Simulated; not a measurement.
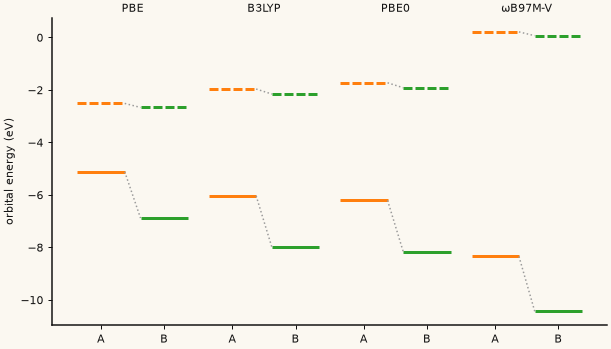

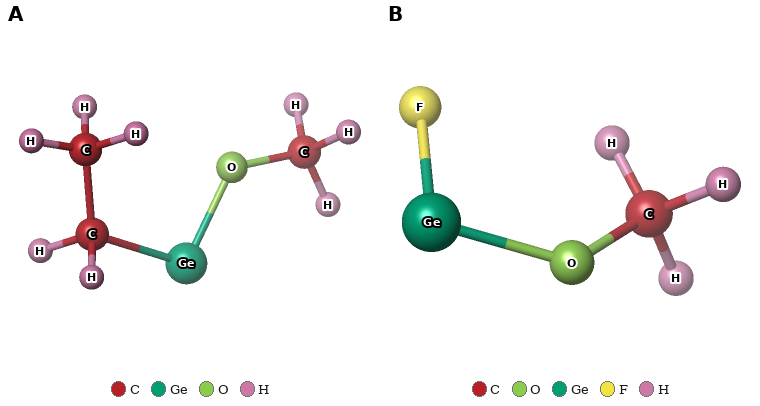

One change: A, C₃H₈GeO (SMILES C[CH2][Ge][O]C), becomes B, CH₃FGeO (SMILES C[O][Ge][F]). C₂H₅ on Ge is replaced by F. HOMO (solid) and LUMO (dashed) computed in def2-TZVPP at PBE0-D4/def2-TZVP geometries, both minima by their frequencies, gas phase. Empty levels above zero depend strongly on the basis.

What does the change do to HOMO and LUMO?

PBE: the HOMO falls by 1.76 eV, the LUMO falls by 0.15 eV, and the separation goes from 2.61 to 4.21 eV. B3LYP: the HOMO falls by 1.97 eV, the LUMO falls by 0.19 eV, and the separation goes from 4.07 to 5.84 eV. PBE0: the HOMO falls by 1.97 eV, the LUMO falls by 0.19 eV, and the separation goes from 4.48 to 6.26 eV. ωB97M-V: the HOMO falls by 2.09 eV, the LUMO falls by 0.15 eV, and the separation goes from 8.55 to 10.50 eV.

Do the functionals agree on the effect?

They agree on the direction for both levels; the HOMO shift lies between −2.09 and −1.76 eV and the LUMO shift between −0.19 and −0.15 eV, while the separations themselves differ by up to 6.3 eV between functionals.

Note: one conformer of each flexible molecule.
